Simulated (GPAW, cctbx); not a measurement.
# Structure factors of MnS by PBE, LDA, revPBE and r²SCAN

MnS (space group P6₃mc, No. 186); a = 4.014 Å and c = 6.463 Å. The same cell was run with PBE, LDA, revPBE and r²SCAN in GPAW, and the bars show how far three structure factors of the conventional cell lie from those by PBE. The cell and the atoms were relaxed with PBE first. The run is spin-polarised and started ferromagnetic. Core electrons are frozen as in free atoms, for r²SCAN as in those by PBE.

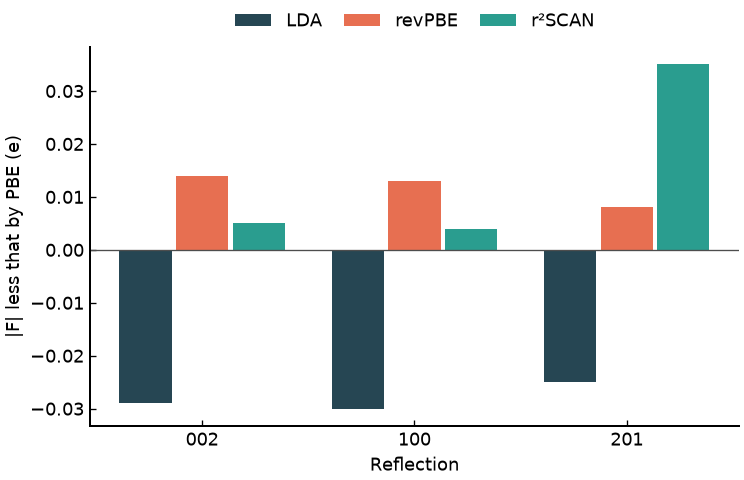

| functional | F(002) (e) | F(100) (e) | F(201) (e) |
| --- | --- | --- | --- |
| PBE | 49.607 | 34.087 | 19.482 |
| LDA | 49.578 | 34.057 | 19.457 |
| revPBE | 49.621 | 34.100 | 19.490 |
| r²SCAN | 49.612 | 34.091 | 19.517 |

The largest difference is 0.035 e, by r²SCAN on 201. For comparison, bonding itself changes |F| of 201 by 0.224 e with PBE, so the choice of functional is a small correction to it.

Unless a measurement is named, the values are calculated.

What the underlying runs cost (MnS), on shared hosts:

| program | run | level | atoms | k-mesh | cutoff | hardware | runs | wall time |
| --- | --- | --- | --- | --- | --- | --- | --- | --- |
| GPAW | SCF and density | PBE, spin-polarised | 4 | 6×6×3 | 450 eV | 4 MPI ranks of Arm Neoverse V1 | 1 | 13 s |
| cctbx | structure factors | – | – | – | – | 1 thread of Arm Neoverse V1 | 3 | 0.28 to 0.29 s each |
| GPAW | SCF and density | LDA, spin-polarised | 4 | 6×6×3 | 450 eV | 4 MPI ranks of Arm Neoverse V1 | 1 | 12 s |
| GPAW | SCF and density | revPBE, spin-polarised | 4 | 6×6×3 | 450 eV | 4 MPI ranks of Arm Neoverse V1 | 1 | 13 s |
| GPAW | SCF and density | r2SCAN, spin-polarised | 4 | 6×6×3 | 450 eV | 4 MPI ranks of Arm Neoverse V1 | 1 | 40 s |

Each time is that of one step. Some steps read the files of earlier runs, which need not all be listed here.
